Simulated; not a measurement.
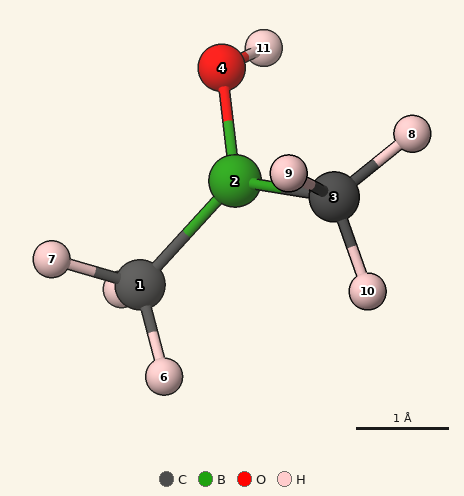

Fig. 1: The input geometry (ball-and-stick view, seen at a tilt; atoms are numbered from 1 in the order of the input).

## Molecular dynamics of C$_{2}$H$_{7}$BO (part 1 of 3)

C$_{2}$H$_{7}$BO, computed with RKS B3LYP-D4/def2-SVP.

It belongs to a series of runs on one base structure; here: dynamics from the highest image of the converged band. Figures and captions count atoms from 1; the log counts them from 0 in places.

### What the program printed
```
Engine: dft, aarch64-unknown-linux-gnu
Functional definition: B3LYP
  parameter a0 = 0.2
  parameter ax = 0.72
  parameter ac = 0.81
  exchange = (1 - a0 - ax)*slater_x + ax*b88_x + a0*exact_x
  correlation = (1 - ac)*vwn_rpa_c + ac*lyp_c
1017 factors; integrals over basis functions are off by at most 3.7e-4 eV
mean field evaluation 1: about -4898.4114 eV, gradient 7.2e1 eV
mean field evaluation 2: about -4891.9866 eV, gradient 8.9e1 eV
mean field evaluation 4: about -4909.5537 eV, gradient 3.1e0 eV
mean field evaluation 8: about -4909.5741 eV, gradient 1.0e-1 eV
mean field -4909.57413501 eV, -180.4235216326 hartree, gradient 5.1e-5 eV, S^2 0.000000; 0 other end points of the search recorded, 0 dependent functions left out
the calculation of the forces begins
reference -4909.57435344 eV, -180.4235296599 hartree; 16, 16 occupied and 75, 75 virtual orbitals, 1017 factors
md step     0: t =     0.00 fs  T =   300.0 K  F+E_penalty+E_count = -4909.82151778 eV  E_kin = 0.349002 eV  conserved = -4909.47251579 eV  (24 SCF iters)
these checks for a lower state are left out or cut short: starts, cluster_reference, orbital_swaps, neighbouring_geometries, increment
1017 factors; integrals over basis functions are off by at most 3.7e-4 eV
mean field evaluation 16: about -4909.5603 eV, gradient 1.1e0 eV
mean field -4909.56403997 eV, -180.4231506469 hartree, gradient 3.5e-5 eV, S^2 0.000000; 0 other end points of the search recorded, 0 dependent functions left out
the calculation of the forces begins
reference -4909.56425858 eV, -180.4231586806 hartree; 16, 16 occupied and 75, 75 virtual orbitals, 1017 factors
md step     1: t =     0.50 fs  T =   291.5 K  F+E_penalty+E_count = -4909.81138571 eV  E_kin = 0.339093 eV  conserved = -4909.47229233 eV  (24 SCF iters, 3 dispersion substeps)
[... from here on the SCF iterations and repeated set-up lines of each step are left out, up to the last step ...]
md step     2: t =     1.00 fs  T =   268.5 K  F+E_penalty+E_count = -4909.78416285 eV  E_kin = 0.312367 eV  conserved = -4909.47179587 eV  (25 SCF iters, 3 dispersion substeps)
md step     3: t =     1.50 fs  T =   237.5 K  F+E_penalty+E_count = -4909.74750589 eV  E_kin = 0.276294 eV  conserved = -4909.47121170 eV  (24 SCF iters, 3 dispersion substeps)
md step     4: t =     2.00 fs  T =   206.2 K  F+E_penalty+E_count = -4909.71054543 eV  E_kin = 0.239829 eV  conserved = -4909.47071691 eV  (24 SCF iters, 3 dispersion substeps)
md step     5: t =     2.50 fs  T =   181.1 K  F+E_penalty+E_count = -4909.68107612 eV  E_kin = 0.210640 eV  conserved = -4909.47043594 eV  (25 SCF iters, 3 dispersion substeps)
md step     6: t =     3.00 fs  T =   166.0 K  F+E_penalty+E_count = -4909.66355388 eV  E_kin = 0.193135 eV  conserved = -4909.47041867 eV  (26 SCF iters, 3 dispersion substeps)
md step     7: t =     3.50 fs  T =   161.3 K  F+E_penalty+E_count = -4909.65827934 eV  E_kin = 0.187643 eV  conserved = -4909.47063662 eV  (26 SCF iters, 3 dispersion substeps)
md step     8: t =     4.00 fs  T =   164.0 K  F+E_penalty+E_count = -4909.66183855 eV  E_kin = 0.190841 eV  conserved = -4909.47099712 eV  (26 SCF iters, 3 dispersion substeps)
md step     9: t =     4.50 fs  T =   169.5 K  F+E_penalty+E_count = -4909.66857357 eV  E_kin = 0.197200 eV  conserved = -4909.47137396 eV  (26 SCF iters, 3 dispersion substeps)
md step    10: t =     5.00 fs  T =   172.7 K  F+E_penalty+E_count = -4909.67258588 eV  E_kin = 0.200937 eV  conserved = -4909.47164876 eV  (24 SCF iters, 3 dispersion substeps)
md step    11: t =     5.50 fs  T =   170.1 K  F+E_penalty+E_count = -4909.66961873 eV  E_kin = 0.197871 eV  conserved = -4909.47174746 eV  (26 SCF iters, 3 dispersion substeps)
md step    12: t =     6.00 fs  T =   160.4 K  F+E_penalty+E_count = -4909.65824892 eV  E_kin = 0.186596 eV  conserved = -4909.47165265 eV  (26 SCF iters, 3 dispersion substeps)
md step    13: t =     6.50 fs  T =   145.1 K  F+E_penalty+E_count = -4909.64018120 eV  E_kin = 0.168792 eV  conserved = -4909.47138904 eV  (24 SCF iters, 3 dispersion substeps)
md step    14: t =     7.00 fs  T =   127.9 K  F+E_penalty+E_count = -4909.61983669 eV  E_kin = 0.148828 eV  conserved = -4909.47100846 eV  (26 SCF iters, 3 dispersion substeps)
md step    15: t =     7.50 fs  T =   114.2 K  F+E_penalty+E_count = -4909.60344229 eV  E_kin = 0.132839 eV  conserved = -4909.47060295 eV  (26 SCF iters, 3 dispersion substeps)
md step    16: t =     8.00 fs  T =   109.3 K  F+E_penalty+E_count = -4909.59748330 eV  E_kin = 0.127165 eV  conserved = -4909.47031790 eV  (25 SCF iters, 3 dispersion substeps)
md step    17: t =     8.50 fs  T =   117.0 K  F+E_penalty+E_count = -4909.60643341 eV  E_kin = 0.136132 eV  conserved = -4909.47030187 eV  (24 SCF iters, 3 dispersion substeps)
md step    18: t =     9.00 fs  T =   137.5 K  F+E_penalty+E_count = -4909.63055208 eV  E_kin = 0.159951 eV  conserved = -4909.47060075 eV  (24 SCF iters, 3 dispersion substeps)
md step    19: t =     9.50 fs  T =   166.9 K  F+E_penalty+E_count = -4909.66524779 eV  E_kin = 0.194146 eV  conserved = -4909.47110173 eV  (26 SCF iters, 3 dispersion substeps)
md step    20: t =    10.00 fs  T =   198.7 K  F+E_penalty+E_count = -4909.70277654 eV  E_kin = 0.231179 eV  conserved = -4909.47159708 eV  (25 SCF iters, 3 dispersion substeps)
md step    21: t =    10.50 fs  T =   226.5 K  F+E_penalty+E_count = -4909.73536115 eV  E_kin = 0.263452 eV  conserved = -4909.47190874 eV  (24 SCF iters, 3 dispersion substeps)
md step    22: t =    11.00 fs  T =   245.8 K  F+E_penalty+E_count = -4909.75792891 eV  E_kin = 0.285962 eV  conserved = -4909.47196672 eV  (24 SCF iters, 3 dispersion substeps)
md step    23: t =    11.50 fs  T =   255.7 K  F+E_penalty+E_count = -4909.76927585 eV  E_kin = 0.297472 eV  conserved = -4909.47180375 eV  (24 SCF iters, 3 dispersion substeps)
md step    24: t =    12.00 fs  T =   258.0 K  F+E_penalty+E_count = -4909.77166211 eV  E_kin = 0.300157 eV  conserved = -4909.47150466 eV  (24 SCF iters, 3 dispersion substeps)
md step    25: t =    12.50 fs  T =   256.5 K  F+E_penalty+E_count = -4909.76955249 eV  E_kin = 0.298394 eV  conserved = -4909.47115874 eV  (24 SCF iters, 3 dispersion substeps)
md step    26: t =    13.00 fs  T =   255.6 K  F+E_penalty+E_count = -4909.76822246 eV  E_kin = 0.297385 eV  conserved = -4909.47083745 eV  (24 SCF iters, 3 dispersion substeps)
md step    27: t =    13.50 fs  T =   259.6 K  F+E_penalty+E_count = -4909.77259308 eV  E_kin = 0.301996 eV  conserved = -4909.47059732 eV  (25 SCF iters, 3 dispersion substeps)
md step    28: t =    14.00 fs  T =   271.5 K  F+E_penalty+E_count = -4909.78629012 eV  E_kin = 0.315797 eV  conserved = -4909.47049290 eV  (24 SCF iters, 3 dispersion substeps)
md step    29: t =    14.50 fs  T =   292.4 K  F+E_penalty+E_count = -4909.81077448 eV  E_kin = 0.340197 eV  conserved = -4909.47057707 eV  (24 SCF iters, 3 dispersion substeps)
md step    30: t =    15.00 fs  T =   321.2 K  F+E_penalty+E_count = -4909.84457519 eV  E_kin = 0.373702 eV  conserved = -4909.47087274 eV  (24 SCF iters, 3 dispersion substeps)
md step    31: t =    15.50 fs  T =   353.9 K  F+E_penalty+E_count = -4909.88305161 eV  E_kin = 0.411721 eV  conserved = -4909.47133109 eV  (25 SCF iters, 3 dispersion substeps)
md step    32: t =    16.00 fs  T =   384.6 K  F+E_penalty+E_count = -4909.91926853 eV  E_kin = 0.447451 eV  conserved = -4909.47181714 eV  (25 SCF iters, 3 dispersion substeps)
md step    33: t =    16.50 fs  T =   407.4 K  F+E_penalty+E_count = -4909.94613717 eV  E_kin = 0.473987 eV  conserved = -4909.47215020 eV  (24 SCF iters, 3 dispersion substeps)
md step    34: t =    17.00 fs  T =   418.6 K  F+E_penalty+E_count = -4909.95918906 eV  E_kin = 0.487011 eV  conserved = -4909.47217793 eV  (25 SCF iters, 3 dispersion substeps)
md step    35: t =    17.50 fs  T =   418.6 K  F+E_penalty+E_count = -4909.95884649 eV  E_kin = 0.486998 eV  conserved = -4909.47184803 eV  (25 SCF iters, 3 dispersion substeps)
md step    36: t =    18.00 fs  T =   412.5 K  F+E_penalty+E_count = -4909.95109683 eV  E_kin = 0.479846 eV  conserved = -4909.47125110 eV  (24 SCF iters, 3 dispersion substeps)
md step    37: t =    18.50 fs  T =   408.6 K  F+E_penalty+E_count = -4909.94593732 eV  E_kin = 0.475322 eV  conserved = -4909.47061509 eV  (25 SCF iters, 3 dispersion substeps)
md step    38: t =    19.00 fs  T =   415.6 K  F+E_penalty+E_count = -4909.95375644 eV  E_kin = 0.483532 eV  conserved = -4909.47022445 eV  (25 SCF iters, 3 dispersion substeps)
md step    39: t =    19.50 fs  T =   439.0 K  F+E_penalty+E_count = -4909.98094692 eV  E_kin = 0.510670 eV  conserved = -4909.47027669 eV  (25 SCF iters, 3 dispersion substeps)
md step    40: t =    20.00 fs  T =   478.1 K  F+E_penalty+E_count = -4910.02689947 eV  E_kin = 0.556135 eV  conserved = -4909.47076434 eV  (25 SCF iters, 3 dispersion substeps)
md step    41: t =    20.50 fs  T =   526.6 K  F+E_penalty+E_count = -4910.08409516 eV  E_kin = 0.612615 eV  conserved = -4909.47147990 eV  (26 SCF iters, 3 dispersion substeps)
md step    42: t =    21.00 fs  T =   575.1 K  F+E_penalty+E_count = -4910.14122681 eV  E_kin = 0.669087 eV  conserved = -4909.47214010 eV  (25 SCF iters, 3 dispersion substeps)
md step    43: t =    21.50 fs  T =   614.6 K  F+E_penalty+E_count = -4910.18754283 eV  E_kin = 0.715017 eV  conserved = -4909.47252604 eV  (25 SCF iters, 3 dispersion substeps)
md step    44: t =    22.00 fs  T =   639.3 K  F+E_penalty+E_count = -4910.21630898 eV  E_kin = 0.743755 eV  conserved = -4909.47255415 eV  (25 SCF iters, 3 dispersion substeps)
md step    45: t =    22.50 fs  T =   648.1 K  F+E_penalty+E_count = -4910.22625788 eV  E_kin = 0.753987 eV  conserved = -4909.47227064 eV  (25 SCF iters, 3 dispersion substeps)
md step    46: t =    23.00 fs  T =   644.0 K  F+E_penalty+E_count = -4910.22102252 eV  E_kin = 0.749212 eV  conserved = -4909.47181078 eV  (24 SCF iters, 3 dispersion substeps)
md step    47: t =    23.50 fs  T =   632.5 K  F+E_penalty+E_count = -4910.20715141 eV  E_kin = 0.735805 eV  conserved = -4909.47134643 eV  (25 SCF iters, 3 dispersion substeps)
md step    48: t =    24.00 fs  T =   619.3 K  F+E_penalty+E_count = -4910.19152538 eV  E_kin = 0.720497 eV  conserved = -4909.47102810 eV  (25 SCF iters, 3 dispersion substeps)
md step    49: t =    24.50 fs  T =   608.7 K  F+E_penalty+E_count = -4910.17906403 eV  E_kin = 0.708128 eV  conserved = -4909.47093644 eV  (25 SCF iters, 3 dispersion substeps)
md step    50: t =    25.00 fs  T =   602.1 K  F+E_penalty+E_count = -4910.17145865 eV  E_kin = 0.700396 eV  conserved = -4909.47106301 eV  (25 SCF iters, 3 dispersion substeps)
md step    51: t =    25.50 fs  T =   598.2 K  F+E_penalty+E_count = -4910.16721819 eV  E_kin = 0.695886 eV  conserved = -4909.47133224 eV  (25 SCF iters, 3 dispersion substeps)
md step    52: t =    26.00 fs  T =   594.1 K  F+E_penalty+E_count = -4910.16273231 eV  E_kin = 0.691087 eV  conserved = -4909.47164494 eV  (25 SCF iters, 3 dispersion substeps)
md step    53: t =    26.50 fs  T =   586.1 K  F+E_penalty+E_count = -4910.15372985 eV  E_kin = 0.681816 eV  conserved = -4909.47191347 eV  (25 SCF iters, 3 dispersion substeps)
md step    54: t =    27.00 fs  T =   571.2 K  F+E_penalty+E_count = -4910.13661725 eV  E_kin = 0.664546 eV  conserved = -4909.47207138 eV  (25 SCF iters, 3 dispersion substeps)
md step    55: t =    27.50 fs  T =   548.0 K  F+E_penalty+E_count = -4910.10952260 eV  E_kin = 0.637455 eV  conserved = -4909.47206793 eV  (25 SCF iters, 3 dispersion substeps)
md step    56: t =    28.00 fs  T =   516.8 K  F+E_penalty+E_count = -4910.07308076 eV  E_kin = 0.601212 eV  conserved = -4909.47186908 eV  (24 SCF iters, 3 dispersion substeps)
md step    57: t =    28.50 fs  T =   480.9 K  F+E_penalty+E_count = -4910.03089743 eV  E_kin = 0.559417 eV  conserved = -4909.47148088 eV  (25 SCF iters, 3 dispersion substeps)
md step    58: t =    29.00 fs  T =   445.6 K  F+E_penalty+E_count = -4909.98933372 eV  E_kin = 0.518349 eV  conserved = -4909.47098480 eV  (24 SCF iters, 3 dispersion substeps)
md step    59: t =    29.50 fs  T =   417.4 K  F+E_penalty+E_count = -4909.95612681 eV  E_kin = 0.485580 eV  conserved = -4909.47054703 eV  (25 SCF iters, 3 dispersion substeps)
md step    60: t =    30.00 fs  T =   401.8 K  F+E_penalty+E_count = -4909.93778674 eV  E_kin = 0.467425 eV  conserved = -4909.47036187 eV  (25 SCF iters, 3 dispersion substeps)
md step    61: t =    30.50 fs  T =   400.7 K  F+E_penalty+E_count = -4909.93668110 eV  E_kin = 0.466144 eV  conserved = -4909.47053669 eV  (25 SCF iters, 3 dispersion substeps)
md step    62: t =    31.00 fs  T =   411.3 K  F+E_penalty+E_count = -4909.94950146 eV  E_kin = 0.478497 eV  conserved = -4909.47100399 eV  (26 SCF iters, 3 dispersion substeps)
md step    63: t =    31.50 fs  T =   427.1 K  F+E_penalty+E_count = -4909.96836438 eV  E_kin = 0.496816 eV  conserved = -4909.47154804 eV  (24 SCF iters, 3 dispersion substeps)
md step    64: t =    32.00 fs  T =   440.3 K  F+E_penalty+E_count = -4909.98412543 eV  E_kin = 0.512188 eV  conserved = -4909.47193787 eV  (24 SCF iters, 3 dispersion substeps)
md step    65: t =    32.50 fs  T =   445.2 K  F+E_penalty+E_count = -4909.98996698 eV  E_kin = 0.517913 eV  conserved = -4909.47205436 eV  (24 SCF iters, 3 dispersion substeps)
md step    66: t =    33.00 fs  T =   439.6 K  F+E_penalty+E_count = -4909.98336099 eV  E_kin = 0.511441 eV  conserved = -4909.47192006 eV  (24 SCF iters, 3 dispersion substeps)
md step    67: t =    33.50 fs  T =   424.9 K  F+E_penalty+E_count = -4909.96589458 eV  E_kin = 0.494258 eV  conserved = -4909.47163707 eV  (24 SCF iters, 3 dispersion substeps)
md step    68: t =    34.00 fs  T =   404.4 K  F+E_penalty+E_count = -4909.94179131 eV  E_kin = 0.470481 eV  conserved = -4909.47131067 eV  (24 SCF iters, 3 dispersion substeps)
md step    69: t =    34.50 fs  T =   382.7 K  F+E_penalty+E_count = -4909.91624533 eV  E_kin = 0.445229 eV  conserved = -4909.47101596 eV  (25 SCF iters, 3 dispersion substeps)
md step    70: t =    35.00 fs  T =   363.9 K  F+E_penalty+E_count = -4909.89412724 eV  E_kin = 0.423323 eV  conserved = -4909.47080411 eV  (25 SCF iters, 3 dispersion substeps)
md step    71: t =    35.50 fs  T =   351.0 K  F+E_penalty+E_count = -4909.87905492 eV  E_kin = 0.408342 eV  conserved = -4909.47071267 eV  (25 SCF iters, 3 dispersion substeps)
md step    72: t =    36.00 fs  T =   345.5 K  F+E_penalty+E_count = -4909.87271727 eV  E_kin = 0.401954 eV  conserved = -4909.47076300 eV  (24 SCF iters, 3 dispersion substeps)
md step    73: t =    36.50 fs  T =   346.9 K  F+E_penalty+E_count = -4909.87449312 eV  E_kin = 0.403541 eV  conserved = -4909.47095213 eV  (23 SCF iters, 3 dispersion substeps)
md step    74: t =    37.00 fs  T =   352.6 K  F+E_penalty+E_count = -4909.88148469 eV  E_kin = 0.410236 eV  conserved = -4909.47124899 eV  (23 SCF iters, 3 dispersion substeps)
md step    75: t =    37.50 fs  T =   358.8 K  F+E_penalty+E_count = -4909.88901997 eV  E_kin = 0.417423 eV  conserved = -4909.47159651 eV  (23 SCF iters, 3 dispersion substeps)
md step    76: t =    38.00 fs  T =   360.8 K  F+E_penalty+E_count = -4909.89159679 eV  E_kin = 0.419683 eV  conserved = -4909.47191368 eV  (23 SCF iters, 3 dispersion substeps)
md step    77: t =    38.50 fs  T =   354.3 K  F+E_penalty+E_count = -4909.88421799 eV  E_kin = 0.412117 eV  conserved = -4909.47210064 eV  (24 SCF iters, 3 dispersion substeps)
md step    78: t =    39.00 fs  T =   336.9 K  F+E_penalty+E_count = -4909.86399936 eV  E_kin = 0.391941 eV  conserved = -4909.47205836 eV  (23 SCF iters, 3 dispersion substeps)
md step    79: t =    39.50 fs  T =   309.4 K  F+E_penalty+E_count = -4909.83170050 eV  E_kin = 0.359966 eV  conserved = -4909.47173422 eV  (24 SCF iters, 3 dispersion substeps)
md step    80: t =    40.00 fs  T =   276.2 K  F+E_penalty+E_count = -4909.79246223 eV  E_kin = 0.321280 eV  conserved = -4909.47118242 eV  (23 SCF iters, 3 dispersion substeps)
md step    81: t =    40.50 fs  T =   244.4 K  F+E_penalty+E_count = -4909.75486654 eV  E_kin = 0.284274 eV  conserved = -4909.47059303 eV  (24 SCF iters, 3 dispersion substeps)
md step    82: t =    41.00 fs  T =   221.5 K  F+E_penalty+E_count = -4909.72795934 eV  E_kin = 0.257726 eV  conserved = -4909.47023375 eV  (23 SCF iters, 3 dispersion substeps)
md step    83: t =    41.50 fs  T =   212.2 K  F+E_penalty+E_count = -4909.71719088 eV  E_kin = 0.246891 eV  conserved = -4909.47029990 eV  (24 SCF iters, 3 dispersion substeps)
md step    84: t =    42.00 fs  T =   215.5 K  F+E_penalty+E_count = -4909.72149586 eV  E_kin = 0.250720 eV  conserved = -4909.47077595 eV  (26 SCF iters, 3 dispersion substeps)
md step    85: t =    42.50 fs  T =   225.3 K  F+E_penalty+E_count = -4909.73353693 eV  E_kin = 0.262108 eV  conserved = -4909.47142875 eV  (24 SCF iters, 3 dispersion substeps)
md step    86: t =    43.00 fs  T =   233.2 K  F+E_penalty+E_count = -4909.74320031 eV  E_kin = 0.271251 eV  conserved = -4909.47194968 eV  (24 SCF iters, 3 dispersion substeps)
md step    87: t =    43.50 fs  T =   232.2 K  F+E_penalty+E_count = -4909.74228414 eV  E_kin = 0.270158 eV  conserved = -4909.47212623 eV  (23 SCF iters, 3 dispersion substeps)
md step    88: t =    44.00 fs  T =   220.0 K  F+E_penalty+E_count = -4909.72781659 eV  E_kin = 0.255891 eV  conserved = -4909.47192582 eV  (25 SCF iters, 3 dispersion substeps)
md step    89: t =    44.50 fs  T =   198.7 K  F+E_penalty+E_count = -4909.70267398 eV  E_kin = 0.231205 eV  conserved = -4909.47146918 eV  (23 SCF iters, 3 dispersion substeps)
md step    90: t =    45.00 fs  T =   174.4 K  F+E_penalty+E_count = -4909.67380459 eV  E_kin = 0.202856 eV  conserved = -4909.47094843 eV  (24 SCF iters, 3 dispersion substeps)
md step    91: t =    45.50 fs  T =   153.6 K  F+E_penalty+E_count = -4909.64926545 eV  E_kin = 0.178719 eV  conserved = -4909.47054663 eV  (23 SCF iters, 3 dispersion substeps)
md step    92: t =    46.00 fs  T =   141.8 K  F+E_penalty+E_count = -4909.63533725 eV  E_kin = 0.164954 eV  conserved = -4909.47038287 eV  (23 SCF iters, 3 dispersion substeps)
md step    93: t =    46.50 fs  T =   141.1 K  F+E_penalty+E_count = -4909.63461366 eV  E_kin = 0.164126 eV  conserved = -4909.47048735 eV  (23 SCF iters, 3 dispersion substeps)
md step    94: t =    47.00 fs  T =   150.2 K  F+E_penalty+E_count = -4909.64548799 eV  E_kin = 0.174684 eV  conserved = -4909.47080436 eV  (24 SCF iters, 3 dispersion substeps)
md step    95: t =    47.50 fs  T =   164.9 K  F+E_penalty+E_count = -4909.66301066 eV  E_kin = 0.191793 eV  conserved = -4909.47121733 eV  (23 SCF iters, 3 dispersion substeps)
md step    96: t =    48.00 fs  T =   179.8 K  F+E_penalty+E_count = -4909.68072351 eV  E_kin = 0.209135 eV  conserved = -4909.47158860 eV  (23 SCF iters, 3 dispersion substeps)
md step    97: t =    48.50 fs  T =   190.0 K  F+E_penalty+E_count = -4909.69283624 eV  E_kin = 0.221032 eV  conserved = -4909.47180419 eV  (23 SCF iters, 3 dispersion substeps)
md step    98: t =    49.00 fs  T =   192.7 K  F+E_penalty+E_count = -4909.69602754 eV  E_kin = 0.224217 eV  conserved = -4909.47181100 eV  (23 SCF iters, 3 dispersion substeps)
md step    99: t =    49.50 fs  T =   188.0 K  F+E_penalty+E_count = -4909.69028814 eV  E_kin = 0.218660 eV  conserved = -4909.47162841 eV  (23 SCF iters, 3 dispersion substeps)
md step   100: t =    50.00 fs  T =   178.2 K  F+E_penalty+E_count = -4909.67862911 eV  E_kin = 0.207304 eV  conserved = -4909.47132495 eV  (23 SCF iters, 3 dispersion substeps)
md step   101: t =    50.50 fs  T =   167.6 K  F+E_penalty+E_count = -4909.66600337 eV  E_kin = 0.195022 eV  conserved = -4909.47098106 eV  (23 SCF iters, 3 dispersion substeps)
md step   102: t =    51.00 fs  T =   161.0 K  F+E_penalty+E_count = -4909.65799131 eV  E_kin = 0.187315 eV  conserved = -4909.47067608 eV  (23 SCF iters, 3 dispersion substeps)
md step   103: t =    51.50 fs  T =   162.5 K  F+E_penalty+E_count = -4909.65948421 eV  E_kin = 0.188987 eV  conserved = -4909.47049721 eV  (23 SCF iters, 3 dispersion substeps)
md step   104: t =    52.00 fs  T =   174.3 K  F+E_penalty+E_count = -4909.67331030 eV  E_kin = 0.202787 eV  conserved = -4909.47052314 eV  (23 SCF iters, 3 dispersion substeps)
md step   105: t =    52.50 fs  T =   196.3 K  F+E_penalty+E_count = -4909.69908347 eV  E_kin = 0.228317 eV  conserved = -4909.47076673 eV  (23 SCF iters, 3 dispersion substeps)
md step   106: t =    53.00 fs  T =   225.2 K  F+E_penalty+E_count = -4909.73306758 eV  E_kin = 0.261929 eV  conserved = -4909.47113858 eV  (23 SCF iters, 3 dispersion substeps)
md step   107: t =    53.50 fs  T =   256.2 K  F+E_penalty+E_count = -4909.76954160 eV  E_kin = 0.298056 eV  conserved = -4909.47148581 eV  (24 SCF iters, 3 dispersion substeps)
md step   108: t =    54.00 fs  T =   284.9 K  F+E_penalty+E_count = -4909.80309817 eV  E_kin = 0.331421 eV  conserved = -4909.47167742 eV  (25 SCF iters, 3 dispersion substeps)
```

Cost: the B3LYP-D4/def2-SVP dynamics run behind this (11 atoms in its input) took 5.6 min of wall time on 2 threads of Arm Neoverse V1, with a peak memory of 0.17 GiB. Command: `dft run input.yaml --threads 2 --pin off --max-ram 3072MiB --backend cpu --events-out ev --progress --plain --runs-dir out`. The host was shared, so the time is rough. The program was a development build.
